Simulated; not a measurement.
CH₆FNSi: molecular dynamics (part 1 of 5)

- system: CH₆FNSi
- method: RKS BLYP/def2-SVP

It belongs to a series of runs on one base structure; here: dynamics from the highest image of the converged band. Figures and captions count atoms from 1; the log counts them from 0 in places.

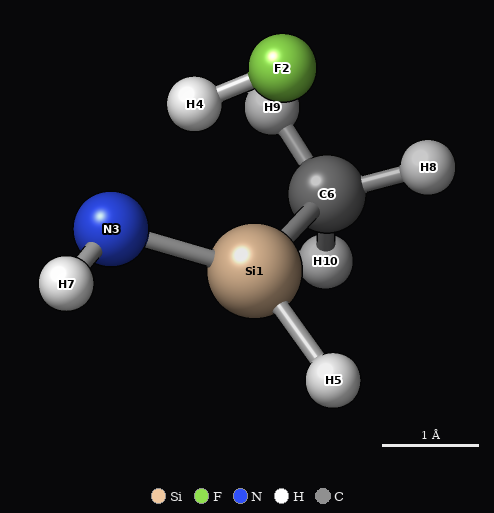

**Figure 1.** The structure as given in the input (ball-and-stick view, seen at a tilt; atoms are numbered from 1 in the order of the input). Bond lengths as drawn: C–H 1.11 Å, C–Si 1.87 Å, F–H 1.00 Å, H–N 1.03 Å, H–Si 1.51 Å and N–Si 1.65 Å.

## The input
```yaml
crystal:
  periodic: [false, false, false]
  atoms:
    - { symbol: Si, position_ang: [-0.348307, 0.623825, -0.057719] }
    - { symbol: F, position_ang: [1.964921, 0.007416, -0.625987] }
    - { symbol: "N", position_ang: [-0.349865, 0.316277, -1.673934] }
    - { symbol: H, position_ang: [1.262777, -0.010999, -1.340988] }
    - { symbol: H, position_ang: [-0.499883, 1.973889, 0.593338] }
    - { symbol: C, position_ang: [-0.371871, -0.784989, 1.168396] }
    - { symbol: H, position_ang: [-0.512388, 1.093958, -2.327466] }
    - { symbol: H, position_ang: [0.362586, -0.613063, 1.980943] }
    - { symbol: H, position_ang: [-0.130173, -1.733374, 0.651975] }
    - { symbol: H, position_ang: [-1.377899, -0.87274, 1.631643] }
basis:
  gaussian: { orbitals: def2-SVP }
hamiltonian:
  xc: blyp
md:
  timestep: 0.5
  n_steps: 200
  ensemble: nve
  temperature: 300.0
  initial_velocities: maxwell_boltzmann
  seed: 8218
```

Machine: 2 threads of Intel Xeon (Granite Rapids), 16 GiB of memory available, shared host.

Launch command:
```bash
dft run input.yaml --threads 2 --pin off --max-ram 3072MiB --backend cpu --events-out ev --progress --plain --runs-dir out
```

## Output
```
Engine: dft, x86_64-unknown-linux-gnu
Functional definition: BLYP
  parameter beta = 0.0042
  parameter a = 0.04918
  parameter b = 0.132
  parameter c = 0.2533
  parameter d = 0.349
  exchange = b88_x(beta = beta)
  correlation = lyp_c(a = a, b = b, c = c, d = d)
1022 factors; their error is unknown
mean field evaluation 1: about -13192.8720 eV, gradient 9.0e1 eV
mean field evaluation 2: about -13106.9707 eV, gradient 1.7e2 eV
mean field evaluation 4: about -13209.8009 eV, gradient 2.0e1 eV
mean field evaluation 8: about -13210.6248 eV, gradient 1.3e-1 eV
mean field evaluation 16: about -13210.5635 eV, gradient 8.2e-4 eV
mean field -13210.56350773 eV, -485.4792544676 hartree, gradient 4.6e-5 eV, S^2 0.000000; 0 other end points of the search recorded, 0 dependent functions left out
the calculation of the forces begins
reference -13210.56382221 eV, -485.4792660244 hartree; 21, 21 occupied and 69, 69 virtual orbitals, 1022 factors
md step     0: t =     0.00 fs  T =   300.0 K  F+E_penalty+E_count = -13210.56350773 eV  E_kin = 0.310224 eV  conserved = -13210.25328374 eV  (28 SCF iters)
these checks for a lower state are left out or cut short: starts, cluster_reference, orbital_swaps, neighbouring_geometries, increment
1022 factors; their error is unknown
mean field -13210.55637460 eV, -485.4789923299 hartree, gradient 1.3e-5 eV, S^2 0.000000; 0 other end points of the search recorded, 0 dependent functions left out
the calculation of the forces begins
reference -13210.55668896 eV, -485.4790038824 hartree; 21, 21 occupied and 69, 69 virtual orbitals, 1022 factors
md step     1: t =     0.50 fs  T =   293.3 K  F+E_penalty+E_count = -13210.55637460 eV  E_kin = 0.303290 eV  conserved = -13210.25308442 eV  (31 SCF iters)
[... from here on the SCF iterations and repeated set-up lines of each step are left out, up to the last step ...]
md step     2: t =     1.00 fs  T =   273.9 K  F+E_penalty+E_count = -13210.53602135 eV  E_kin = 0.283280 eV  conserved = -13210.25274183 eV  (32 SCF iters)
md step     3: t =     1.50 fs  T =   246.8 K  F+E_penalty+E_count = -13210.50753204 eV  E_kin = 0.255169 eV  conserved = -13210.25236315 eV  (32 SCF iters)
md step     4: t =     2.00 fs  T =   217.3 K  F+E_penalty+E_count = -13210.47670489 eV  E_kin = 0.224673 eV  conserved = -13210.25203164 eV  (32 SCF iters)
md step     5: t =     2.50 fs  T =   190.4 K  F+E_penalty+E_count = -13210.44871228 eV  E_kin = 0.196914 eV  conserved = -13210.25179825 eV  (32 SCF iters)
md step     6: t =     3.00 fs  T =   169.8 K  F+E_penalty+E_count = -13210.42724022 eV  E_kin = 0.175554 eV  conserved = -13210.25168590 eV  (31 SCF iters)
md step     7: t =     3.50 fs  T =   157.0 K  F+E_penalty+E_count = -13210.41408081 eV  E_kin = 0.162386 eV  conserved = -13210.25169480 eV  (32 SCF iters)
md step     8: t =     4.00 fs  T =   152.1 K  F+E_penalty+E_count = -13210.40910453 eV  E_kin = 0.157297 eV  conserved = -13210.25180751 eV  (31 SCF iters)
md step     9: t =     4.50 fs  T =   153.3 K  F+E_penalty+E_count = -13210.41054030 eV  E_kin = 0.158549 eV  conserved = -13210.25199143 eV  (31 SCF iters)
md step    10: t =     5.00 fs  T =   157.9 K  F+E_penalty+E_count = -13210.41550971 eV  E_kin = 0.163307 eV  conserved = -13210.25220241 eV  (31 SCF iters)
md step    11: t =     5.50 fs  T =   162.8 K  F+E_penalty+E_count = -13210.42075266 eV  E_kin = 0.168363 eV  conserved = -13210.25238957 eV  (32 SCF iters)
md step    12: t =     6.00 fs  T =   165.3 K  F+E_penalty+E_count = -13210.42345070 eV  E_kin = 0.170946 eV  conserved = -13210.25250425 eV  (32 SCF iters)
md step    13: t =     6.50 fs  T =   163.9 K  F+E_penalty+E_count = -13210.42199271 eV  E_kin = 0.169479 eV  conserved = -13210.25251412 eV  (31 SCF iters)
md step    14: t =     7.00 fs  T =   158.6 K  F+E_penalty+E_count = -13210.41646145 eV  E_kin = 0.164043 eV  conserved = -13210.25241833 eV  (32 SCF iters)
md step    15: t =     7.50 fs  T =   151.2 K  F+E_penalty+E_count = -13210.40860805 eV  E_kin = 0.156351 eV  conserved = -13210.25225665 eV  (31 SCF iters)
md step    16: t =     8.00 fs  T =   144.2 K  F+E_penalty+E_count = -13210.40120045 eV  E_kin = 0.149102 eV  conserved = -13210.25209841 eV  (32 SCF iters)
md step    17: t =     8.50 fs  T =   140.2 K  F+E_penalty+E_count = -13210.39693711 eV  E_kin = 0.144929 eV  conserved = -13210.25200784 eV  (30 SCF iters)
md step    18: t =     9.00 fs  T =   140.6 K  F+E_penalty+E_count = -13210.39744801 eV  E_kin = 0.145440 eV  conserved = -13210.25200823 eV  (32 SCF iters)
md step    19: t =     9.50 fs  T =   145.9 K  F+E_penalty+E_count = -13210.40290774 eV  E_kin = 0.150832 eV  conserved = -13210.25207624 eV  (32 SCF iters)
md step    20: t =    10.00 fs  T =   154.9 K  F+E_penalty+E_count = -13210.41232452 eV  E_kin = 0.160146 eV  conserved = -13210.25217845 eV  (31 SCF iters)
md step    21: t =    10.50 fs  T =   166.1 K  F+E_penalty+E_count = -13210.42403784 eV  E_kin = 0.171740 eV  conserved = -13210.25229815 eV  (31 SCF iters)
md step    22: t =    11.00 fs  T =   177.5 K  F+E_penalty+E_count = -13210.43602463 eV  E_kin = 0.183598 eV  conserved = -13210.25242685 eV  (32 SCF iters)
md step    23: t =    11.50 fs  T =   187.2 K  F+E_penalty+E_count = -13210.44610089 eV  E_kin = 0.193560 eV  conserved = -13210.25254064 eV  (32 SCF iters)
md step    24: t =    12.00 fs  T =   193.1 K  F+E_penalty+E_count = -13210.45231892 eV  E_kin = 0.199717 eV  conserved = -13210.25260188 eV  (32 SCF iters)
md step    25: t =    12.50 fs  T =   194.3 K  F+E_penalty+E_count = -13210.45352961 eV  E_kin = 0.200943 eV  conserved = -13210.25258640 eV  (32 SCF iters)
md step    26: t =    13.00 fs  T =   190.7 K  F+E_penalty+E_count = -13210.44974090 eV  E_kin = 0.197239 eV  conserved = -13210.25250228 eV  (32 SCF iters)
md step    27: t =    13.50 fs  T =   183.4 K  F+E_penalty+E_count = -13210.44201103 eV  E_kin = 0.189628 eV  conserved = -13210.25238271 eV  (32 SCF iters)
md step    28: t =    14.00 fs  T =   173.8 K  F+E_penalty+E_count = -13210.43196935 eV  E_kin = 0.179704 eV  conserved = -13210.25226551 eV  (32 SCF iters)
md step    29: t =    14.50 fs  T =   163.5 K  F+E_penalty+E_count = -13210.42125444 eV  E_kin = 0.169076 eV  conserved = -13210.25217800 eV  (32 SCF iters)
md step    30: t =    15.00 fs  T =   153.7 K  F+E_penalty+E_count = -13210.41109692 eV  E_kin = 0.158963 eV  conserved = -13210.25213348 eV  (32 SCF iters)
md step    31: t =    15.50 fs  T =   145.0 K  F+E_penalty+E_count = -13210.40211016 eV  E_kin = 0.149976 eV  conserved = -13210.25213453 eV  (32 SCF iters)
md step    32: t =    16.00 fs  T =   137.4 K  F+E_penalty+E_count = -13210.39425167 eV  E_kin = 0.142078 eV  conserved = -13210.25217371 eV  (32 SCF iters)
md step    33: t =    16.50 fs  T =   130.3 K  F+E_penalty+E_count = -13210.38694187 eV  E_kin = 0.134709 eV  conserved = -13210.25223250 eV  (32 SCF iters)
md step    34: t =    17.00 fs  T =   122.9 K  F+E_penalty+E_count = -13210.37938044 eV  E_kin = 0.127107 eV  conserved = -13210.25227321 eV  (31 SCF iters)
md step    35: t =    17.50 fs  T =   114.9 K  F+E_penalty+E_count = -13210.37111593 eV  E_kin = 0.118866 eV  conserved = -13210.25224956 eV  (34 SCF iters)
md step    36: t =    18.00 fs  T =   106.9 K  F+E_penalty+E_count = -13210.36272060 eV  E_kin = 0.110588 eV  conserved = -13210.25213258 eV  (29 SCF iters)
md step    37: t =    18.50 fs  T =   100.8 K  F+E_penalty+E_count = -13210.35616784 eV  E_kin = 0.104223 eV  conserved = -13210.25194512 eV  (34 SCF iters)
md step    38: t =    19.00 fs  T =    99.3 K  F+E_penalty+E_count = -13210.35442588 eV  E_kin = 0.102654 eV  conserved = -13210.25177156 eV  (33 SCF iters)
md step    39: t =    19.50 fs  T =   104.9 K  F+E_penalty+E_count = -13210.36016257 eV  E_kin = 0.108444 eV  conserved = -13210.25171845 eV  (33 SCF iters)
md step    40: t =    20.00 fs  T =   118.3 K  F+E_penalty+E_count = -13210.37415753 eV  E_kin = 0.122312 eV  conserved = -13210.25184573 eV  (33 SCF iters)
md step    41: t =    20.50 fs  T =   137.6 K  F+E_penalty+E_count = -13210.39442490 eV  E_kin = 0.142302 eV  conserved = -13210.25212336 eV  (32 SCF iters)
md step    42: t =    21.00 fs  T =   158.8 K  F+E_penalty+E_count = -13210.41666698 eV  E_kin = 0.164215 eV  conserved = -13210.25245193 eV  (31 SCF iters)
md step    43: t =    21.50 fs  T =   177.0 K  F+E_penalty+E_count = -13210.43577219 eV  E_kin = 0.183049 eV  conserved = -13210.25272298 eV  (32 SCF iters)
md step    44: t =    22.00 fs  T =   188.2 K  F+E_penalty+E_count = -13210.44748283 eV  E_kin = 0.194616 eV  conserved = -13210.25286731 eV  (32 SCF iters)
md step    45: t =    22.50 fs  T =   190.2 K  F+E_penalty+E_count = -13210.44950779 eV  E_kin = 0.196644 eV  conserved = -13210.25286367 eV  (32 SCF iters)
md step    46: t =    23.00 fs  T =   182.9 K  F+E_penalty+E_count = -13210.44189812 eV  E_kin = 0.189173 eV  conserved = -13210.25272532 eV  (32 SCF iters)
md step    47: t =    23.50 fs  T =   168.6 K  F+E_penalty+E_count = -13210.42685449 eV  E_kin = 0.174366 eV  conserved = -13210.25248867 eV  (31 SCF iters)
md step    48: t =    24.00 fs  T =   150.8 K  F+E_penalty+E_count = -13210.40813770 eV  E_kin = 0.155926 eV  conserved = -13210.25221171 eV  (32 SCF iters)
md step    49: t =    24.50 fs  T =   133.6 K  F+E_penalty+E_count = -13210.39013777 eV  E_kin = 0.138171 eV  conserved = -13210.25196722 eV  (31 SCF iters)
md step    50: t =    25.00 fs  T =   120.8 K  F+E_penalty+E_count = -13210.37671471 eV  E_kin = 0.124889 eV  conserved = -13210.25182568 eV  (32 SCF iters)
md step    51: t =    25.50 fs  T =   114.4 K  F+E_penalty+E_count = -13210.37011190 eV  E_kin = 0.118287 eV  conserved = -13210.25182524 eV  (31 SCF iters)
md step    52: t =    26.00 fs  T =   114.5 K  F+E_penalty+E_count = -13210.37035823 eV  E_kin = 0.118400 eV  conserved = -13210.25195785 eV  (32 SCF iters)
md step    53: t =    26.50 fs  T =   119.1 K  F+E_penalty+E_count = -13210.37537219 eV  E_kin = 0.123194 eV  conserved = -13210.25217818 eV  (32 SCF iters)
md step    54: t =    27.00 fs  T =   125.0 K  F+E_penalty+E_count = -13210.38165513 eV  E_kin = 0.129232 eV  conserved = -13210.25242300 eV  (32 SCF iters)
md step    55: t =    27.50 fs  T =   128.3 K  F+E_penalty+E_count = -13210.38529496 eV  E_kin = 0.132669 eV  conserved = -13210.25262561 eV  (29 SCF iters)
md step    56: t =    28.00 fs  T =   126.0 K  F+E_penalty+E_count = -13210.38304937 eV  E_kin = 0.130325 eV  conserved = -13210.25272404 eV  (32 SCF iters)
md step    57: t =    28.50 fs  T =   116.7 K  F+E_penalty+E_count = -13210.37334839 eV  E_kin = 0.120676 eV  conserved = -13210.25267267 eV  (32 SCF iters)
md step    58: t =    29.00 fs  T =   101.1 K  F+E_penalty+E_count = -13210.35700493 eV  E_kin = 0.104542 eV  conserved = -13210.25246306 eV  (31 SCF iters)
md step    59: t =    29.50 fs  T =    82.4 K  F+E_penalty+E_count = -13210.33731208 eV  E_kin = 0.085168 eV  conserved = -13210.25214388 eV  (33 SCF iters)
md step    60: t =    30.00 fs  T =    65.2 K  F+E_penalty+E_count = -13210.31925061 eV  E_kin = 0.067432 eV  conserved = -13210.25181838 eV  (33 SCF iters)
md step    61: t =    30.50 fs  T =    54.4 K  F+E_penalty+E_count = -13210.30787762 eV  E_kin = 0.056272 eV  conserved = -13210.25160580 eV  (33 SCF iters)
md step    62: t =    31.00 fs  T =    53.1 K  F+E_penalty+E_count = -13210.30649994 eV  E_kin = 0.054919 eV  conserved = -13210.25158047 eV  (33 SCF iters)
md step    63: t =    31.50 fs  T =    61.7 K  F+E_penalty+E_count = -13210.31553612 eV  E_kin = 0.063804 eV  conserved = -13210.25173179 eV  (34 SCF iters)
md step    64: t =    32.00 fs  T =    78.0 K  F+E_penalty+E_count = -13210.33265159 eV  E_kin = 0.080674 eV  conserved = -13210.25197725 eV  (33 SCF iters)
md step    65: t =    32.50 fs  T =    98.4 K  F+E_penalty+E_count = -13210.35398256 eV  E_kin = 0.101765 eV  conserved = -13210.25221758 eV  (32 SCF iters)
md step    66: t =    33.00 fs  T =   119.2 K  F+E_penalty+E_count = -13210.37566766 eV  E_kin = 0.123284 eV  conserved = -13210.25238341 eV  (34 SCF iters)
md step    67: t =    33.50 fs  T =   137.8 K  F+E_penalty+E_count = -13210.39495226 eV  E_kin = 0.142498 eV  conserved = -13210.25245390 eV  (32 SCF iters)
md step    68: t =    34.00 fs  T =   152.9 K  F+E_penalty+E_count = -13210.41057314 eV  E_kin = 0.158128 eV  conserved = -13210.25244549 eV  (32 SCF iters)
md step    69: t =    34.50 fs  T =   164.6 K  F+E_penalty+E_count = -13210.42255488 eV  E_kin = 0.170162 eV  conserved = -13210.25239334 eV  (31 SCF iters)
md step    70: t =    35.00 fs  T =   173.4 K  F+E_penalty+E_count = -13210.43168559 eV  E_kin = 0.179348 eV  conserved = -13210.25233787 eV  (32 SCF iters)
md step    71: t =    35.50 fs  T =   180.4 K  F+E_penalty+E_count = -13210.43888951 eV  E_kin = 0.186575 eV  conserved = -13210.25231496 eV  (31 SCF iters)
md step    72: t =    36.00 fs  T =   186.0 K  F+E_penalty+E_count = -13210.44466467 eV  E_kin = 0.192320 eV  conserved = -13210.25234489 eV  (32 SCF iters)
md step    73: t =    36.50 fs  T =   189.9 K  F+E_penalty+E_count = -13210.44876500 eV  E_kin = 0.196345 eV  conserved = -13210.25242027 eV  (29 SCF iters)
md step    74: t =    37.00 fs  T =   191.3 K  F+E_penalty+E_count = -13210.45030305 eV  E_kin = 0.197800 eV  conserved = -13210.25250310 eV  (31 SCF iters)
md step    75: t =    37.50 fs  T =   189.3 K  F+E_penalty+E_count = -13210.44830883 eV  E_kin = 0.195769 eV  conserved = -13210.25253967 eV  (31 SCF iters)
md step    76: t =    38.00 fs  T =   183.7 K  F+E_penalty+E_count = -13210.44250503 eV  E_kin = 0.190010 eV  conserved = -13210.25249473 eV  (31 SCF iters)
md step    77: t =    38.50 fs  T =   175.4 K  F+E_penalty+E_count = -13210.43380079 eV  E_kin = 0.181418 eV  conserved = -13210.25238259 eV  (32 SCF iters)
md step    78: t =    39.00 fs  T =   166.1 K  F+E_penalty+E_count = -13210.42406388 eV  E_kin = 0.171800 eV  conserved = -13210.25226409 eV  (32 SCF iters)
md step    79: t =    39.50 fs  T =   157.7 K  F+E_penalty+E_count = -13210.41523402 eV  E_kin = 0.163035 eV  conserved = -13210.25219922 eV  (32 SCF iters)
md step    80: t =    40.00 fs  T =   151.1 K  F+E_penalty+E_count = -13210.40845590 eV  E_kin = 0.156261 eV  conserved = -13210.25219527 eV  (32 SCF iters)
md step    81: t =    40.50 fs  T =   146.7 K  F+E_penalty+E_count = -13210.40394294 eV  E_kin = 0.151732 eV  conserved = -13210.25221143 eV  (32 SCF iters)
md step    82: t =    41.00 fs  T =   144.4 K  F+E_penalty+E_count = -13210.40151885 eV  E_kin = 0.149307 eV  conserved = -13210.25221232 eV  (32 SCF iters)
md step    83: t =    41.50 fs  T =   144.0 K  F+E_penalty+E_count = -13210.40108854 eV  E_kin = 0.148878 eV  conserved = -13210.25221039 eV  (32 SCF iters)
md step    84: t =    42.00 fs  T =   145.3 K  F+E_penalty+E_count = -13210.40249336 eV  E_kin = 0.150253 eV  conserved = -13210.25224031 eV  (32 SCF iters)
md step    85: t =    42.50 fs  T =   147.7 K  F+E_penalty+E_count = -13210.40507071 eV  E_kin = 0.152763 eV  conserved = -13210.25230807 eV  (32 SCF iters)
md step    86: t =    43.00 fs  T =   150.1 K  F+E_penalty+E_count = -13210.40761848 eV  E_kin = 0.155245 eV  conserved = -13210.25237377 eV  (32 SCF iters)
md step    87: t =    43.50 fs  T =   151.5 K  F+E_penalty+E_count = -13210.40900192 eV  E_kin = 0.156618 eV  conserved = -13210.25238371 eV  (32 SCF iters)
md step    88: t =    44.00 fs  T =   151.5 K  F+E_penalty+E_count = -13210.40895013 eV  E_kin = 0.156636 eV  conserved = -13210.25231441 eV  (32 SCF iters)
md step    89: t =    44.50 fs  T =   151.1 K  F+E_penalty+E_count = -13210.40841136 eV  E_kin = 0.156223 eV  conserved = -13210.25218872 eV  (32 SCF iters)
md step    90: t =    45.00 fs  T =   152.0 K  F+E_penalty+E_count = -13210.40921782 eV  E_kin = 0.157158 eV  conserved = -13210.25205959 eV  (32 SCF iters)
md step    91: t =    45.50 fs  T =   156.0 K  F+E_penalty+E_count = -13210.41328624 eV  E_kin = 0.161306 eV  conserved = -13210.25198044 eV  (31 SCF iters)
md step    92: t =    46.00 fs  T =   164.2 K  F+E_penalty+E_count = -13210.42179212 eV  E_kin = 0.169808 eV  conserved = -13210.25198364 eV  (29 SCF iters)
md step    93: t =    46.50 fs  T =   176.6 K  F+E_penalty+E_count = -13210.43465851 eV  E_kin = 0.182585 eV  conserved = -13210.25207389 eV  (31 SCF iters)
md step    94: t =    47.00 fs  T =   191.7 K  F+E_penalty+E_count = -13210.45046889 eV  E_kin = 0.198233 eV  conserved = -13210.25223546 eV  (31 SCF iters)
md step    95: t =    47.50 fs  T =   207.2 K  F+E_penalty+E_count = -13210.46671379 eV  E_kin = 0.214271 eV  conserved = -13210.25244309 eV  (32 SCF iters)
md step    96: t =    48.00 fs  T =   220.1 K  F+E_penalty+E_count = -13210.48022533 eV  E_kin = 0.227563 eV  conserved = -13210.25266243 eV  (32 SCF iters)
md step    97: t =    48.50 fs  T =   227.2 K  F+E_penalty+E_count = -13210.48776233 eV  E_kin = 0.234918 eV  conserved = -13210.25284396 eV  (32 SCF iters)
md step    98: t =    49.00 fs  T =   226.2 K  F+E_penalty+E_count = -13210.48682046 eV  E_kin = 0.233902 eV  conserved = -13210.25291852 eV  (32 SCF iters)
md step    99: t =    49.50 fs  T =   216.5 K  F+E_penalty+E_count = -13210.47669013 eV  E_kin = 0.223873 eV  conserved = -13210.25281698 eV  (32 SCF iters)
md step   100: t =    50.00 fs  T =   200.1 K  F+E_penalty+E_count = -13210.45942139 eV  E_kin = 0.206896 eV  conserved = -13210.25252570 eV  (32 SCF iters)
md step   101: t =    50.50 fs  T =   181.6 K  F+E_penalty+E_count = -13210.43988360 eV  E_kin = 0.187741 eV  conserved = -13210.25214238 eV  (32 SCF iters)
md step   102: t =    51.00 fs  T =   166.6 K  F+E_penalty+E_count = -13210.42418162 eV  E_kin = 0.172326 eV  conserved = -13210.25185565 eV  (32 SCF iters)
md step   103: t =    51.50 fs  T =   159.6 K  F+E_penalty+E_count = -13210.41681791 eV  E_kin = 0.164997 eV  conserved = -13210.25182110 eV  (32 SCF iters)
md step   104: t =    52.00 fs  T =   160.9 K  F+E_penalty+E_count = -13210.41840178 eV  E_kin = 0.166363 eV  conserved = -13210.25203878 eV  (32 SCF iters)
md step   105: t =    52.50 fs  T =   167.6 K  F+E_penalty+E_count = -13210.42562781 eV  E_kin = 0.173263 eV  conserved = -13210.25236511 eV  (32 SCF iters)
md step   106: t =    53.00 fs  T =   174.8 K  F+E_penalty+E_count = -13210.43338597 eV  E_kin = 0.180754 eV  conserved = -13210.25263161 eV  (32 SCF iters)
md step   107: t =    53.50 fs  T =   178.5 K  F+E_penalty+E_count = -13210.43732604 eV  E_kin = 0.184586 eV  conserved = -13210.25274043 eV  (32 SCF iters)
md step   108: t =    54.00 fs  T =   176.7 K  F+E_penalty+E_count = -13210.43544916 eV  E_kin = 0.182772 eV  conserved = -13210.25267762 eV  (32 SCF iters)
md step   109: t =    54.50 fs  T =   170.1 K  F+E_penalty+E_count = -13210.42842340 eV  E_kin = 0.175936 eV  conserved = -13210.25248709 eV  (32 SCF iters)
md step   110: t =    55.00 fs  T =   161.2 K  F+E_penalty+E_count = -13210.41895480 eV  E_kin = 0.166710 eV  conserved = -13210.25224478 eV  (32 SCF iters)
md step   111: t =    55.50 fs  T =   153.4 K  F+E_penalty+E_count = -13210.41062628 eV  E_kin = 0.158593 eV  conserved = -13210.25203297 eV  (29 SCF iters)
```

Run time: the BLYP/def2-SVP dynamics run behind this (10 atoms in its input) took 2.4 min of wall time on 2 threads of Intel Xeon 6975P-C (Granite Rapids). The machine was shared, so the time is rough. The program was a development build.
